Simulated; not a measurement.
# Run report: F$_{2}$, single-point calculation

F$_{2}$, computed with HSE06/pcseg-1, RKS, dispersion D3(BJ)-ATM.

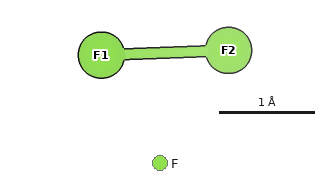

The structure (ball-and-stick view, seen at a tilt; atoms are numbered from 1 in the order of the input). Bond lengths as drawn: F–F 1.38 Å.

### Input file
```yaml
crystal:
  periodic: [false, false, false]
  atoms:
    - symbol: F
      position_ang: [3.119950, -1.433430, -1.137540]
    - symbol: F
      position_ang: [1.950490, -1.245090, -1.836980]
basis:
  gaussian:
    orbitals: pcseg-1.json
hamiltonian:
  xc: {name: HSE06}
  dispersion: d3bjatm
```

Machine: 1 thread of Intel Xeon @ 2.50GHz (Skylake/Cascade Lake), 189 GiB of memory available, shared host.

Run as:
```bash
dft run input.yaml --threads 1 --pin off --max-ram 2610MiB --events-out events.jsonl --progress --plain --runs-dir runs
```

### Output
```
Functional definition: HSE06
  name "HSE06"
  parameter a = 0.25
  parameter omega = 0.11/bohr
  exchange = pbe_x - a*pbe_x_sr(omega) + a*exact_x_sr(omega)
  correlation = pbe_c
254 factors; integrals over basis functions are off by at most 1.3e-3 eV
24 factors; integrals over basis functions are off by at most 4.5e-7 eV
mean field evaluation 1: about -5422.0885 eV, gradient 1.3e1 eV
mean field evaluation 2: about -5422.2517 eV, gradient 5.4e0 eV
mean field evaluation 4: about -5422.2922 eV, gradient 2.3e-1 eV
mean field evaluation 8: about -5422.2882 eV, gradient 3.2e-4 eV
mean field -5422.28824754 eV, -199.2654177383 hartree, gradient 6.2e-6 eV, S^2 0.000000; 0 other end points of the search recorded, 0 dependent functions left out
reference -5422.28825625 eV, -199.2654180581 hartree; 9, 9 occupied and 19, 19 virtual orbitals, 254 factors
Total energy: -5422.29056854 eV, -199.2655030332 hartree
```

### Results in brief

- outcome: converged
- total energy: −199.265503 hartree
- SCF energy: −199.265418 hartree
- dispersion energy: −0.000085 hartree
- basis functions: 28
- SCF solution under orbital rotations: stable
- wall time: 1.3 s
- peak memory: 0.08 GiB
